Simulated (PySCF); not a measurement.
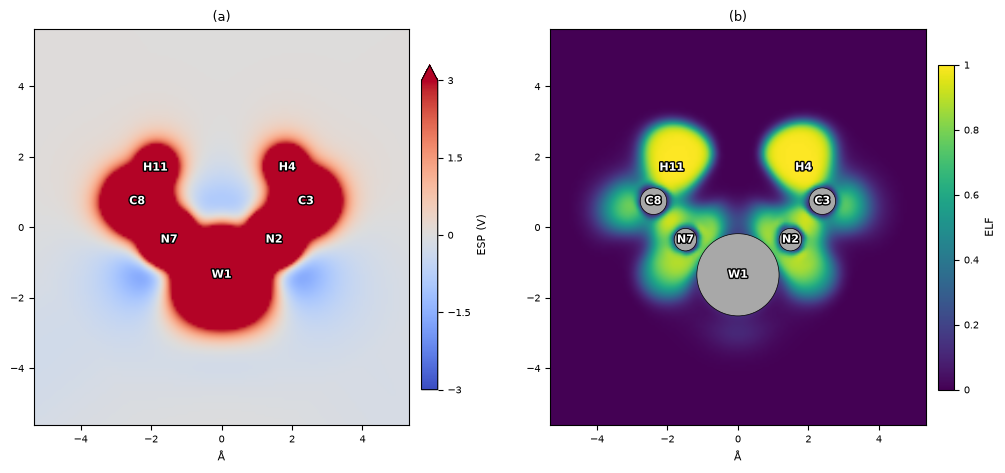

*C$_{2}$H$_{10}$N$_{4}$W (W(NMe)2(NH2)2). (a) electrostatic potential; (b) electron localisation function on the plane of atoms N2, W1 and N7. Grey discs cover the atomic cores in the ELF map.*

Geometry: GFN2-xTB; core potentials replace the inner electrons of W.

Theory: PySCF 2.14.0, PBE0/pcSseg-1 W:def2-TZVP, SCF density, gas phase, scalar-relativistic core potentials on the heavy atoms.

```yaml
atoms:
  - { symbol: W, position_ang: [-0.6011, -0.0012, -0.4361] }
  - { symbol: N, position_ang: [-0.6675, -0.0845, 1.3537] }
  - { symbol: C, position_ang: [-0.3153, -0.1186, 2.7270] }
  - { symbol: H, position_ang: [0.7751, -0.2088, 2.8547] }
  - { symbol: H, position_ang: [-0.6436, 0.7964, 3.2393] }
  - { symbol: H, position_ang: [-0.7885, -0.9701, 3.2350] }
  - { symbol: N, position_ang: [1.0804, 0.0604, -1.0553] }
  - { symbol: C, position_ang: [2.4947, 0.1118, -1.1466] }
  - { symbol: H, position_ang: [2.8702, -0.6137, -1.8814] }
  - { symbol: H, position_ang: [2.8309, 1.1086, -1.4641] }
  - { symbol: H, position_ang: [2.9635, -0.1135, -0.1755] }
  - { symbol: N, position_ang: [-1.5182, 1.7183, -0.9987] }
  - { symbol: H, position_ang: [-2.3465, 1.6840, -1.6020] }
  - { symbol: H, position_ang: [-1.3168, 2.6963, -0.7931] }
  - { symbol: N, position_ang: [-1.4940, -1.6474, -1.1822] }
  - { symbol: H, position_ang: [-2.1453, -2.2492, -0.6697] }
  - { symbol: H, position_ang: [-1.1779, -2.1690, -2.0051] }
```

### Read the bonding off the picture.

The section cuts through W, N, C and H sites.
C–N (1.42 Å): the ELF peaks at about 0.95 between the atoms: localised, covalent bonding.
W–N (1.79 Å): the ELF peaks at about 0.80 in the valence shell of N, 0.5 Å from its nucleus, and drops to about 0.30 between the two atoms.
C–H (1.10 Å): the ELF climbs to about 1 towards the hydrogen, as it does in any bond to H; a covalent bond by its length.
Outside the dense part of the molecule the potential is most negative (−1.6 V) near N2 and N7.

Cost: the PBE0/pcSseg-1 W:def2-TZVP NMR shielding run behind this (17 atoms in its input) took 43 s of wall time on one thread of Intel Xeon 6975P-C, with a peak memory of 0.87 GiB. The host was shared, so the time is rough.
